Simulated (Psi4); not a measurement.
# TlF (SMILES [F][Tl]) at PBE0/def2-TZVPP (core potential, sweep point 4)

What is the vertical electron affinity of TlF at PBE0/def2-TZVPP (core potential, sweep point 4)? Input form: a Python script.

Program for the calculation: Psi4 1.11.

## 1. The structure to begin with

The species is TlF (2 atoms), meant as a singlet with charge 0. As SMILES, `[F][Tl]`. Geometry: the measured bond length.

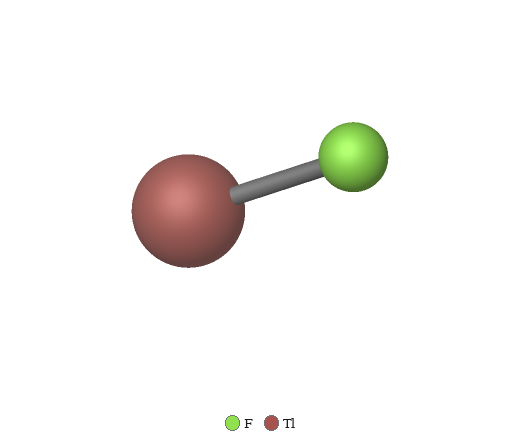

The structure, seen from a chosen angle (fluorine green, thallium brown).

## 2. A single-point energy at PBE0/def2-TZVPP (core potential, sweep point 4)

File calc.py:

```python
import psi4

psi4.set_memory('1600 MB')
psi4.set_num_threads(1)
psi4.set_output_file('psi4.out', False)

mol = psi4.geometry("""
0 1
F      0.000000     0.000000     0.000000
Tl     0.000000     0.000000     2.084438
units angstrom
symmetry c1
""")

psi4.set_options({
    'basis': 'def2-TZVPP',
    'puream': True,
    'scf_type': 'pk',
    'dft_radial_points': 99,
    'dft_spherical_points': 590,
})

result, w = psi4.energy('pbe0', return_wfn=True)
print(f'total energy {result:.8f} hartree = {result * 27.211386:.5f} eV')
for k, v in sorted(psi4.core.scalar_variables().items()):
    print(f'{k:45s} {v:18.10f}')
```

Run with:

```sh
python calc.py
```

psi4.out:

```text
[...]
    !!!  WARNING: ECP capability is in beta. Please check occupations closely.  !!!
[...]
  Running in c1 symmetry.
[...]
  Nuclear repulsion =   47.981514833557057
[...]
  Multiplicity = 1
[...]
  Nalpha       = 15
  Nbeta        = 15
[...]
    Number of basis functions: 81
[...]
   @RKS iter   1:  -272.18548339811753   -1.02753e+00   8.23391e-03 DIIS/ADIIS
[...]
   @RKS iter   8:  -272.35966493842147   -2.04724e-07   9.01197e-07 DIIS
[...]
    Orbital Energies [Eh]
    ---------------------
    Doubly Occupied:
       1A    -24.646649     2A     -5.049934     3A     -3.016911
       4A     -3.016911     5A     -3.007326     6A     -1.073225
       7A     -0.659878     8A     -0.659878     9A     -0.651866
      10A     -0.651866    11A     -0.649825    12A     -0.419989
      13A     -0.326373    14A     -0.326373    15A     -0.288834
[...]
  @RKS Final Energy:  -272.35966493842147
   => Energetics <=
    Nuclear Repulsion Energy =             47.9815148335570569
    One-Electron Energy =                -538.1556736134915582
    Two-Electron Energy =                 237.1755427914628740
    DFT Exchange-Correlation Energy =     -19.3610489499498755
    Empirical Dispersion Energy =           0.0000000000000000
    VV10 Nonlocal Energy =                  0.0000000000000000
    Total Energy =                       -272.3596649384214743
[...]
 Multipole Moments:
 ------------------------------------------------------------------------------------
     Multipole            Electronic (a.u.)      Nuclear  (a.u.)        Total (a.u.)
 ------------------------------------------------------------------------------------
 L = 1.  Multiply by 2.5417464519 to convert [e a0] to [Debye]
 Dipole X            :          0.0000216            0.0000000            0.0000216
 Dipole Y            :         -0.0000011            0.0000000           -0.0000011
 Dipole Z            :         26.9996254          -25.4273878            1.5722376
 Magnitude           :                                                    1.5722376
[...]
```

On the terminal:

```text
total energy -272.35966494 hartree = -7411.28397 eV
CURRENT ENERGY                                   -272.3596649384
CURRENT REFERENCE ENERGY                         -272.3596649384
DD SOLVATION ENERGY                                 0.0000000000
DFT FUNCTIONAL TOTAL ENERGY                      -272.3596649384
DFT TOTAL ENERGY                                 -272.3596649384
DFT VV10 ENERGY                                     0.0000000000
DFT XC ENERGY                                     -19.3610489499
GRID ELECTRONS ALPHA                               15.0000008585
GRID ELECTRONS BETA                                15.0000008585
GRID ELECTRONS TOTAL                               30.0000017170
NUCLEAR REPULSION ENERGY                           47.9815148336
ONE-ELECTRON ENERGY                              -538.1556736135
PCM POLARIZATION ENERGY                             0.0000000000
PE ENERGY                                           0.0000000000
SCF ITERATION ENERGY                             -272.3596649384
SCF ITERATIONS                                      8.0000000000
SCF TOTAL ENERGY                                 -272.3596649384
TWO-ELECTRON ENERGY                               237.1755427915
XC GRID RADIAL POINTS                              99.0000000000
XC GRID SPHERICAL POINTS                          590.0000000000
XC GRID TOTAL POINTS                           109773.0000000000
```

It took 3.6 s on 1 thread of Intel Xeon 6975P-C (Granite Rapids), shared host; peak memory 0.52 GiB.

## 3. The doublet anion at the same level

File run.py:

```python
import psi4

psi4.set_memory(1600000000)
psi4.set_num_threads(1)
psi4.core.set_output_file('output.dat', False)

molecule = psi4.geometry("""
-1 2
F      0.000000     0.000000     0.000000
Tl     0.000000     0.000000     2.084438
symmetry c1
""")

psi4.set_options({
    'basis': 'def2-TZVPP',
    'reference': 'uks',
    'puream': True,
    'scf_type': 'pk',
    'dft_radial_points': 99,
    'dft_spherical_points': 590,
    'maxiter': 150,
})

result, w = psi4.energy("pbe0", return_wfn=True)
print(f'total energy {result:.8f} hartree = {result * 27.211386:.5f} eV')
for k, v in sorted(psi4.core.scalar_variables().items()):
    print(f'{k:45s} {v:18.10f}')
```

Run with:

```sh
python run.py
```

output.dat:

```text
[...]
    !!!  WARNING: ECP capability is in beta. Please check occupations closely.  !!!
[...]
  Running in c1 symmetry.
[...]
  Nuclear repulsion =   47.981514833557057
[...]
  Multiplicity = 2
[...]
  Nalpha       = 16
  Nbeta        = 15
[...]
    Number of basis functions: 81
[...]
   @UKS iter   1:  -272.08740087782860   -9.29443e-01   9.20252e-03 DIIS/ADIIS
[...]
   @UKS iter   9:  -272.35633109722767   -1.68114e-07   9.23764e-07 DIIS
[...]
   @S^2 Observed:                7.519013076E-01
[...]
    Orbital Energies [Eh]
    ---------------------
    Alpha Occupied:
       1A    -24.457021     2A     -4.829458     3A     -2.797684
       4A     -2.791892     5A     -2.788954     6A     -0.888037
       7A     -0.439016     8A     -0.437200     9A     -0.435815
      10A     -0.431716    11A     -0.430047    12A     -0.223654
      13A     -0.145713    14A     -0.143162    15A     -0.097742
      16A      0.061280
    Alpha Virtual:
      17A      0.112006    18A      0.150105    19A      0.222748
      20A      0.230409    21A      0.282936    22A      0.331183
      23A      0.331972    24A      0.355519    25A      0.363086
[...]
  @UKS Final Energy:  -272.35633109722767
   => Energetics <=
    Nuclear Repulsion Energy =             47.9815148335570569
    One-Electron Energy =                -544.3827283982104746
    Two-Electron Energy =                 243.5293474433884455
    DFT Exchange-Correlation Energy =     -19.4844649759627124
    Empirical Dispersion Energy =           0.0000000000000000
    VV10 Nonlocal Energy =                  0.0000000000000000
    Total Energy =                       -272.3563310972276668
[...]
 Multipole Moments:
 ------------------------------------------------------------------------------------
     Multipole            Electronic (a.u.)      Nuclear  (a.u.)        Total (a.u.)
 ------------------------------------------------------------------------------------
 L = 1.  Multiply by 2.5417464519 to convert [e a0] to [Debye]
 Dipole X            :         -0.0000727            0.0000000           -0.0000727
 Dipole Y            :          0.0000011            0.0000000            0.0000011
 Dipole Z            :         26.5231373          -25.4273878            1.0957495
 Magnitude           :                                                    1.0957495
[...]
```

The script printed:

```text
total energy -272.35633110 hartree = -7411.19326 eV
CURRENT ENERGY                                   -272.3563310972
CURRENT REFERENCE ENERGY                         -272.3563310972
DD SOLVATION ENERGY                                 0.0000000000
DFT FUNCTIONAL TOTAL ENERGY                      -272.3563310972
DFT TOTAL ENERGY                                 -272.3563310972
DFT VV10 ENERGY                                     0.0000000000
DFT XC ENERGY                                     -19.4844649760
GRID ELECTRONS ALPHA                               16.0000008678
GRID ELECTRONS BETA                                15.0000008436
GRID ELECTRONS TOTAL                               31.0000017115
NUCLEAR REPULSION ENERGY                           47.9815148336
ONE-ELECTRON ENERGY                              -544.3827283982
PCM POLARIZATION ENERGY                             0.0000000000
PE ENERGY                                           0.0000000000
SCF ITERATION ENERGY                             -272.3563310972
SCF ITERATIONS                                      9.0000000000
SCF TOTAL ENERGY                                 -272.3563310972
TWO-ELECTRON ENERGY                               243.5293474434
XC GRID RADIAL POINTS                              99.0000000000
XC GRID SPHERICAL POINTS                          590.0000000000
XC GRID TOTAL POINTS                           109773.0000000000
```

Run time: 4.8 s. Hardware: 1 thread of Intel Xeon 6975P-C (Granite Rapids), shared host; peak memory 0.52 GiB.

## 4. Results

At PBE0/def2-TZVPP (core potential, sweep point 4):

```
                                         quantity          value
                        singlet TlF: total energy  -272.35966 Eh
                       singlet TlF: dipole moment         4.00 D
                         singlet TlF: HOMO energy       -7.86 eV
                         singlet TlF: LUMO energy       -1.51 eV
                       singlet TlF: HOMO–LUMO gap        6.35 eV
                      doublet anion: total energy  -272.35633 Eh
doublet anion: HOMO energy (highest over α and β)        1.67 eV
 doublet anion: LUMO energy (lowest over α and β)        3.05 eV
                              doublet anion: ⟨S²⟩          0.752
vertical electron affinity (to the doublet anion)      -0.091 eV
```

What this shows: The anion lies 0.09 eV (8.8 kJ/mol) above the neutral: the electron isn't bound at this level, and such a value depends on the basis. Without diffuse functions anions come out too high. The HOMO (doublet anion) lies at positive energy, 1.67 eV; only total energies tell whether the electron is bound.
